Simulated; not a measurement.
# ZnCd3S4: band-structure calculation

System: ZnCd3S4 (P3m1, 8 atoms in the cell).
Method: DFT PBE, scalar-relativistic, plane waves, PAW, no spin polarisation.

The structure was made by a generator, so it may or may not be a known phase. Figures and captions count atoms from 1; the log counts them from 0 in places.

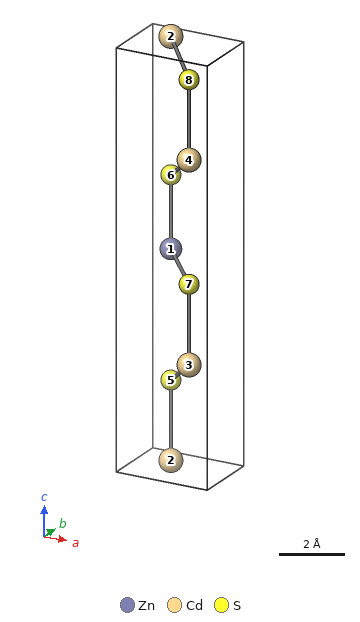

Fig. 1: The structure as given in the input (ball-and-stick view of the cell of the calculation, seen slightly off an axis; atoms are numbered from 1 in the order of the input).

**Summary**

- outcome: converged
- space group (tolerance 0.01 Å): P3m1 (156)
- electrons treated: 96
- free energy: −31696.0336 eV
- Fermi energy: 6.754 eV
- gap on the k-point mesh: 1.19 eV
- gap on the band path: 1.19 eV
- pressure: 0.00 GPa
- largest force (length of the vector): 0.002 eV/Å
- hardware: 1 thread of Intel Xeon @ 2.50GHz (Skylake/Cascade Lake), 12 GiB of memory available, shared host
- wall time: 6 min
- peak memory: 1.2 GiB

**The input**
```yaml
crystal:
  lattice:
    - [4.1000084492, 0.0, 0.0]
    - [-2.0500042246, 3.5507114728, 0.0]
    - [0.0, 0.0, 13.4839921942]
  atoms:
    - { symbol: Zn, position: [0.3333333333, 0.6666666667, 0.5024026314] }
    - { symbol: Cd, position: [0.3333333333, 0.6666666667, 0.0034483863] }
    - { symbol: Cd, position: [0.6666666667, 0.3333333333, 0.2619937199] }
    - { symbol: Cd, position: [0.6666666667, 0.3333333333, 0.7451266511] }
    - { symbol: S, position: [0.3333333333, 0.6666666667, 0.192981476] }
    - { symbol: S, position: [0.3333333333, 0.6666666667, 0.6771003378] }
    - { symbol: S, position: [0.6666666667, 0.3333333333, 0.4522472914] }
    - { symbol: S, position: [0.6666666667, 0.3333333333, 0.9346995061] }
basis:
  ecutwfc: 420
kpoints:
  mp_grid: { grid: [12, 12, 2] }
  band_path:
    path:
      - [[0.0, 0.0, 0.0], [0.5, 0.0, 0.0], [0.33333333, 0.33333333, 0.0], [0.0, 0.0, 0.0], [0.0, 0.0, 0.5], [0.5, 0.0, 0.5], [0.33333333, 0.33333333, 0.5], [0.0, 0.0, 0.5]]
      - [[0.5, 0.0, 0.5], [0.5, 0.0, 0.0]]
      - [[0.33333333, 0.33333333, 0.5], [0.33333333, 0.33333333, 0.0]]
    npoints: 14
hamiltonian:
  xc: pbe
scf:
  occupations: { method: gaussian, width: 0.02 }
  n_extra_bands: 20
output:
  forces: true
  stress: true
  eigenvalues: true
  populations: true
  dos: { projected: true, de: 0.02, nscf_kmesh: { grid: [18, 18, 3] } }
  bader: true
  write_density: true
  write_potential: true
  elf: true
  volumetric_format: npy
```

Command:
```bash
dft run input.yaml --threads 1 --pin off --max-ram 2560MiB --backend cpu --events-out ev --progress --plain --runs-dir out
```

**What the program printed**
```
scf.n_extra_bands = 20 over 48 filled bands (N_el = 96.0): the run solves 68 bands
Engine: dft, x86_64-unknown-linux-gnu
Pseudopotentials: kind: paw
Pseudopotential: Zn, paw, valence charge 12, recommended cutoff 420 eV (normal), Zn.paw
Pseudopotential: Cd, paw, valence charge 20, recommended cutoff 420 eV (normal), Cd.paw
Pseudopotential: S, paw, valence charge 6, recommended cutoff 420 eV (normal), S.paw
Functional definition: PBE
  parameter kappa = 0.804
  parameter beta = 0.06672455060314922
  exchange = pbe_x(kappa = kappa, mu = beta*pi^2/3)
  correlation = pbe_c(beta = beta)
Crystal: 8 atoms, lattice volume = 196.299 Å³
Basis set: ecut = 420 eV, 3825 PW (Γ), exchange–correlation on 60×60×192 points (8 copies of the dense FFT grid, shifted against one another)
Bands: 68, of which v1, the nominal top of the filled ones, is band 48 counted from 1 (47 counted from 0)
Symmetry: 6 space group operations
Space group: P3m1 (ITA 156), of the structure as read, at distance tolerance 5.8e-5 Å
k-points: 38 of 288 (time reversal used)
Non-local potential: Zn, projectors of the file, l = 0: 2, l = 1: 2, l = 2: 3, l = 3: 1
Non-local potential: Cd, projectors of the file, l = 0: 3, l = 1: 2, l = 2: 2, l = 3: 1
Non-local potential: S, projectors of the file, l = 0: 2, l = 1: 2, l = 2: 2
PAW form: soft (Blöchl's): semilocal exchange-correlation on the pseudo side does not see the compensation charge
PAW one-centre angular grid: Zn, 590 points (default); XC on 64 Gauss nodes
PAW one-centre angular grid: Cd, 590 points (default); XC on 64 Gauss nodes
PAW one-centre angular grid: S, 110 points (default); XC on 64 Gauss nodes
Initial density: superposition of atomic densities (neutral atoms: chi_scale 0, normalization atom), corrected by the library's trained network
Initial wavefunctions: pseudopotential atomic-orbital guess
Functional: x = pbe(κ = 0.804, μ = 0.2195149727645171), c = pbe(β = 0.06672455060314922)
SCF iter   1: F=—  HF=-31696.031717 eV  |F-HF|=—  |Δ(HF+E_count)|=         —  Δρ=6.76e-4  dr2=3.23e-3  ethr=1.77e-3  ⟨swp⟩=6.1  Hψ=10297  notcnv=0  defer=156
preconditioner: auto → Resta (q_TF=auto, 2.422 Å⁻¹)  ε∞=4.0  [insulator: Δε(μ)=1.166 eV  Ē_g=12.919 eV  σ=0.020 eV  W_gap=1.00  n_scr=52 (ndim 8)  ℏωp=22.5 eV  f_vac=0.116  D(μ)=0.00/eV (n_scr^D=0)  ε∞_Penn≈4.0]
SCF iter   2: F=—  HF=-31696.033400 eV  |F-HF|=—  |Δ(HF+E_count)|=   1.68e-3  Δρ=3.83e-4  dr2=5.45e-4  ethr=3.36e-6  ⟨swp⟩=2.2  Hψ=4369  notcnv=0  defer=427
SCF iter   3: F=—  HF=-31696.033491 eV  |F-HF|=—  |Δ(HF+E_count)|=   9.11e-5  Δρ=1.77e-4  dr2=7.37e-5  ethr=5.67e-7  ⟨swp⟩=2.0  Hψ=3116  notcnv=0  defer=427
SCF iter   4: F=—  HF=-31696.033544 eV  |F-HF|=—  |Δ(HF+E_count)|=   5.33e-5  Δρ=9.79e-5  dr2=2.22e-5  ethr=7.68e-8  ⟨swp⟩=2.0  Hψ=2689  notcnv=0  defer=427
SCF iter   5: F=—  HF=-31696.033549 eV  |F-HF|=—  |Δ(HF+E_count)|=   5.37e-6  Δρ=4.26e-5  dr2=5.27e-6  ethr=2.31e-8  ⟨swp⟩=2.0  Hψ=2643  notcnv=0  defer=427
SCF iter   6: F=—  HF=-31696.033553 eV  |F-HF|=—  |Δ(HF+E_count)|=   3.39e-6  Δρ=1.31e-5  dr2=5.15e-7  ethr=5.49e-9  ⟨swp⟩=2.0  Hψ=3347  notcnv=0  defer=427
SCF iter   7: F=-31696.033553 eV  HF=-31696.033553 eV  |F-HF|=5.99e-8  |Δ(HF+E_count)|=   6.84e-7  Δρ=5.79e-6  dr2=7.75e-8  ethr=1.04e-10  ⟨swp⟩=15.0  Hψ=19363  notcnv=0
SCF 1 converged in 7 iterations: F = -31696.033553 eV  dr2 = 7.75e-8
  greatest PAW one-centre occupation: 1.000 electrons in one spin orbital (limit 2), on the Cd atom at site 2 (counted from 0), in its partial waves of l = 0
```

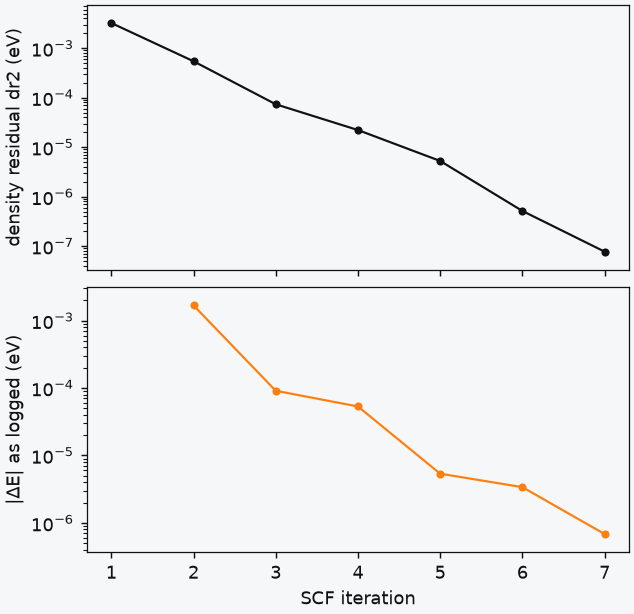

Fig. 2: Convergence of the self-consistent field: density residual dr2 and size of the energy change against the SCF iteration. The residual falls at every step.

```
NSCF: frozen V_eff on 129 k-points
NSCF: frozen V_eff on 101 k-points
SCF converged after 7 iterations
Free energy (F): -31696.033553 eV
Harris-Foulkes:  -31696.033553 eV  (|F-HF|=5.99e-8)
Internal energy: -31696.033553 eV  (E = F + TS)
E sigma→0 (E₀):  -31696.033553 eV
Fermi energy:    6.754231 eV
--- Per-component energies (eV) ---
  E_band       = -1560.070842
  E_kinetic    = 2070.070344
  E_local      = -14548.478204  (includes V_loc(G=0)·N_el)
  E_nonlocal   = 830.405771
  E_hartree    = 6596.504784
  E_xc         = -1053.934183
  E_vxc        = -1063.992688  (∫ρ·V_xc dr)
  E_paw        = -16481.445176  (= ΣΔE_a)
  E_vpaw       = -2041.108023  (= ΣTr[D̂ρ^β])
  E_aug_tail   = -0.000298  (compensation charges beyond the density's cutoff)
  E_ewald      = -9109.156590
  E_smearing   = -0.000000  (= −TS)
  E_closure    = 0.000000  (closes the sum)
  Σ components = -31696.033553   (vs F -31696.033553, Δ=0.00e0)
--- Forces (eV/Å), atoms counted from 1 ---
  atom   1  Zn     0.00000000    -0.00000000    -0.00192932
  atom   2  Cd     0.00000000    -0.00000000    -0.00216638
  atom   3  Cd     0.00000000     0.00000000    -0.00074344
  atom   4  Cd     0.00000000     0.00000000    -0.00237561
  atom   5  S      0.00000000    -0.00000000     0.00183001
  atom   6  S      0.00000000    -0.00000000     0.00217306
  atom   7  S      0.00000000     0.00000000     0.00107728
  atom   8  S      0.00000000     0.00000000     0.00214503
  max |Σ_I F_I| component: 1.06e-5 eV/Å
--- Stress (GPa, compression-positive) ---
       -0.004670       0.000000       0.000000
        0.000000      -0.004670       0.000000
        0.000000       0.000000       0.008616
  P = ⅓ Tr σ = -0.0002 GPa (-0.002 kbar)
--- Band table (eV; the first three rows and the last of 38) ---
  k-point 0: bands = ["-95.1111", "-95.1051", "-95.1048", "-56.1845", "-56.1845", "-56.1811", "-56.1793", "-56.1793", "-56.1785", "-56.1785", "-56.1751", "-56.1724", "-6.2096", "-5.9369", "-5.8610", "-5.6506", "-1.4525", "-1.4525", "-1.4286", "-1.4278", "-1.4278", "-1.3961", "-1.3961", "-1.2956", "-1.0634", "-1.0634", "-1.0415", "-1.0415", "-1.0105", "-1.0105", "-0.9142", "0.0898", "0.0898", "0.2408", "0.3705", "0.3705", "1.7285", "3.5409", "3.6453", "5.2659", "5.2659", "5.7149", "5.7149", "5.8410", "5.8410", "6.0121", "6.1612", "6.1612", "7.3471", "8.6743", "9.1377", "9.2281", "11.9672", "12.3438", "12.3438", "12.4284", "12.8577", "12.9988", "12.9988", "13.1302", "13.1302", "13.7889", "13.7889", "14.2290", "15.9915", "15.9915", "16.7257", "17.3687"]
  k-point 1: bands = ["-95.1111", "-95.1051", "-95.1048", "-56.1845", "-56.1845", "-56.1811", "-56.1793", "-56.1793", "-56.1785", "-56.1785", "-56.1751", "-56.1723", "-6.1913", "-6.0157", "-5.7592", "-5.6918", "-1.4567", "-1.4527", "-1.4527", "-1.4274", "-1.4274", "-1.3962", "-1.3962", "-1.2162", "-1.0641", "-1.0641", "-1.0401", "-1.0401", "-1.0112", "-1.0112", "-0.9729", "0.0898", "0.0898", "0.1978", "0.3705", "0.3705", "2.2775", "2.3849", "4.9489", "5.0846", "5.2843", "5.2843", "5.6133", "5.6133", "5.9924", "5.9924", "6.0930", "6.0930", "8.1756", "8.2466", "8.8841", "9.2912", "12.0991", "12.3430", "12.3430", "12.4585", "12.8700", "12.8700", "12.8943", "13.4468", "13.4468", "13.5768", "13.5768", "13.9817", "16.3456", "16.3456", "16.5887", "16.5887"]
  k-point 2: bands = ["-95.1111", "-95.1051", "-95.1048", "-56.1846", "-56.1846", "-56.1811", "-56.1793", "-56.1793", "-56.1786", "-56.1785", "-56.1751", "-56.1724", "-6.1808", "-5.9160", "-5.8417", "-5.6381", "-1.4420", "-1.4389", "-1.4295", "-1.4157", "-1.4017", "-1.3849", "-1.3828", "-1.2847", "-1.0682", "-1.0632", "-1.0451", "-1.0409", "-1.0262", "-1.0090", "-0.8861", "0.0925", "0.0987", "0.2460", "0.3688", "0.3705", "1.7770", "3.5067", "3.6312", "4.9796", "5.1839", "5.4589", "5.6074", "5.6445", "5.7210", "5.7747", "5.9875", "6.1145", "7.7827", "8.9567", "9.3844", "9.4759", "11.7939", "12.1481", "12.3305", "12.4770", "12.8060", "12.9963", "13.1114", "13.1709", "13.2596", "13.6153", "13.9325", "14.1475", "15.5165", "15.8670", "16.9773", "17.2835"]
  k-point 37: bands = ["-95.1111", "-95.1051", "-95.1048", "-56.1849", "-56.1849", "-56.1810", "-56.1797", "-56.1796", "-56.1789", "-56.1789", "-56.1751", "-56.1723", "-5.6231", "-5.5678", "-5.5654", "-5.4951", "-1.3859", "-1.2988", "-1.2645", "-1.2643", "-1.2125", "-1.1216", "-1.1184", "-1.0744", "-1.0640", "-1.0616", "-1.0600", "-1.0422", "-0.7307", "-0.5087", "-0.5070", "0.2153", "0.2867", "0.3012", "0.3613", "0.5595", "1.9446", "2.3563", "2.4072", "2.4339", "3.1264", "3.4075", "4.2605", "4.3515", "4.5808", "4.5891", "4.6603", "4.7638", "10.7223", "10.7707", "10.8059", "11.0510", "11.0635", "11.2158", "12.3989", "12.9923", "12.9943", "13.0590", "13.2855", "13.4042", "15.0214", "15.3196", "15.5565", "15.6175", "15.6845", "15.8085", "15.8222", "16.4596"]
--- Löwdin populations: 8 sites ---
  site symbol       q [e]
     0     Zn     10.7494
     1     Cd     18.7313
     2     Cd     18.7377
     3     Cd     18.7289
     4      S      7.0806
     5      S      7.0781
     6      S      7.0562
     7      S      7.0772
  spilling = 0.007922 (of n_electrons = 96.000000)
--- Bader charges: 8 sites ---
  site symbol  charge [e]  shift [e]
     0     Zn      0.8998     0.0005
     1     Cd      0.8573     0.0035
     2     Cd      0.8490     0.0035
     3     Cd      0.8620     0.0035
     4      S     -0.8607     0.0035
     5      S     -0.8605     0.0020
     6      S     -0.8892     0.0009
     7      S     -0.8577     0.0035
  estimated error of the sums over rays = 2.8e-4 e
```

**File populations.tsv**
```
# site	symbol	l	j	q
# orbitals = lowdin
# n_electrons = 96.000000
# spilling = 0.007922
0	Zn	0_4S	-	0.767056
0	Zn	2_3D	-	9.982305
1	Cd	0_4S	-	1.996959
1	Cd	0_5S	-	0.756074
1	Cd	1_4P	-	5.999178
1	Cd	2_4D	-	9.979111
2	Cd	0_4S	-	1.996995
2	Cd	0_5S	-	0.761812
2	Cd	1_4P	-	5.999232
2	Cd	2_4D	-	9.979621
3	Cd	0_4S	-	1.996928
3	Cd	0_5S	-	0.753954
3	Cd	1_4P	-	5.999192
3	Cd	2_4D	-	9.978805
4	S	0_3S	-	1.879785
4	S	1_3P	-	5.200805
5	S	0_3S	-	1.875583
5	S	1_3P	-	5.202561
6	S	0_3S	-	1.882527
6	S	1_3P	-	5.173722
7	S	0_3S	-	1.879266
7	S	1_3P	-	5.197971
```

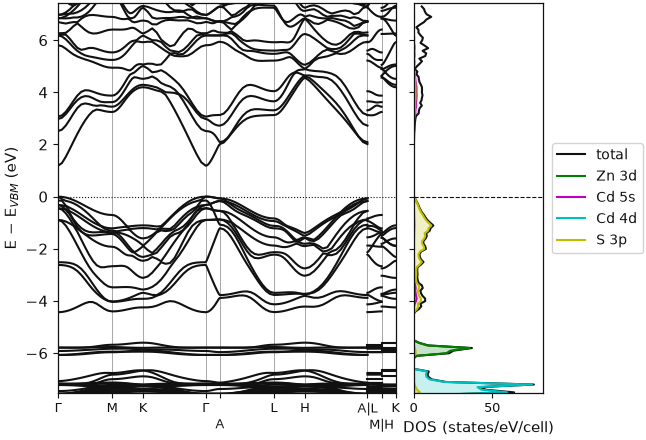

Fig. 3: Band structure along Γ–M–K–Γ–A–L–H–A|L–M|H–K and density of states (projected on Löwdin-orthogonalised atomic shells), with energies from the valence-band top. There is a gap of 1.19 eV on this path, direct, at Γ.

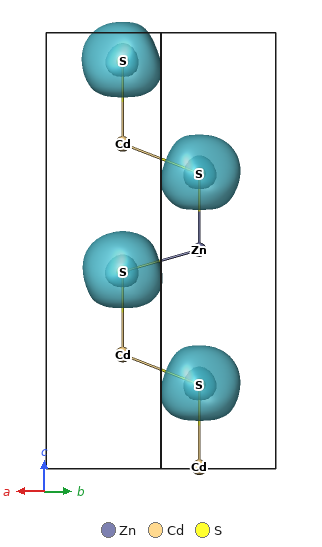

Fig. 4: Isosurface of the electron localisation function at 0.65 (cyan), seen along [110]. Only the valence region is drawn (cores and ρ < 0.01 e/Å³ removed). Sticks mark near contacts. The outline is the cell set on symmetry axes. Values along the shortest contacts: Zn–S (2.36 Å): the ELF is about 0.55 at the midpoint. Cd–S (2.54 Å): the ELF is about 0.35 at the midpoint. The fields are those of the smooth PAW valence density.

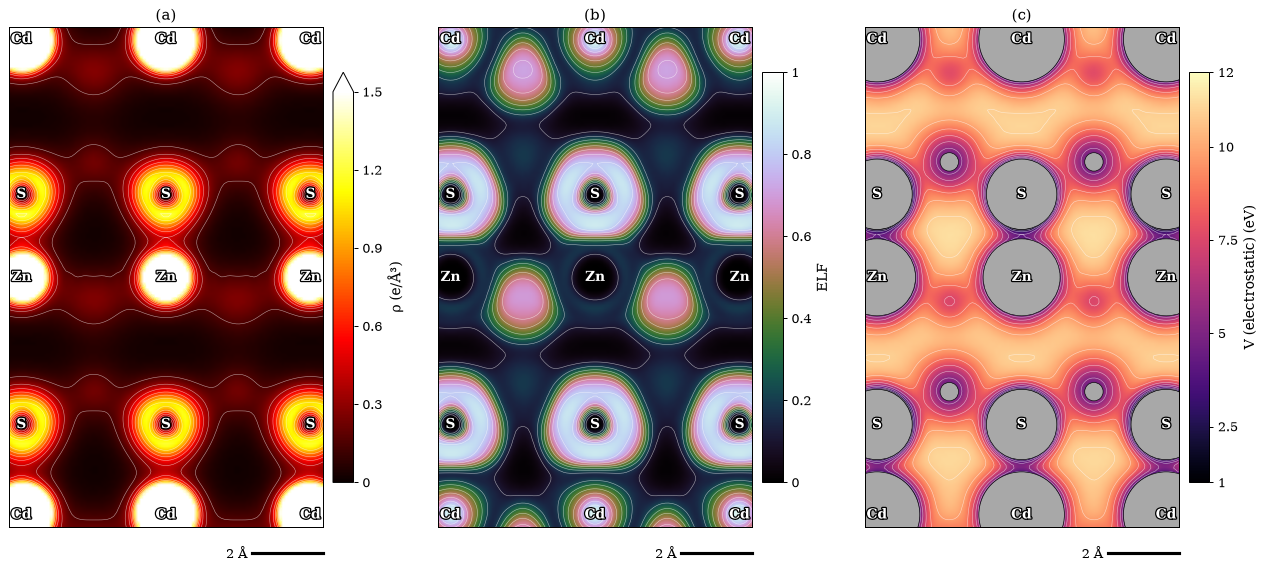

Fig. 5: (a) valence charge density (pseudo); (b) ELF; (c) electrostatic potential (local pseudopotential plus Hartree) felt by an electron on the (100) plane of the conventional cell. Grey discs, where drawn, cover atomic cores. The section cuts through Zn, Cd and S sites. Zn–S (2.36 Å): ρ at the midpoint is about 0.47 e/Å³; the ELF is about 0.55 at the midpoint. Cd–S (2.56 Å): ρ at the midpoint is about 0.4 e/Å³; the ELF is about 0.35 at the midpoint. Away from the nuclei the density in this plane falls to 0.02 e/Å³ at its lowest. The strong features right at Cd lie inside the PAW spheres (semicore, d or f shells) and say nothing about bonding. Outside the cores the potential energy rises away from the atoms and is highest about 2.2 Å from the nearest atoms; outside the discs it spans about 10 eV, and its zero is arbitrary.
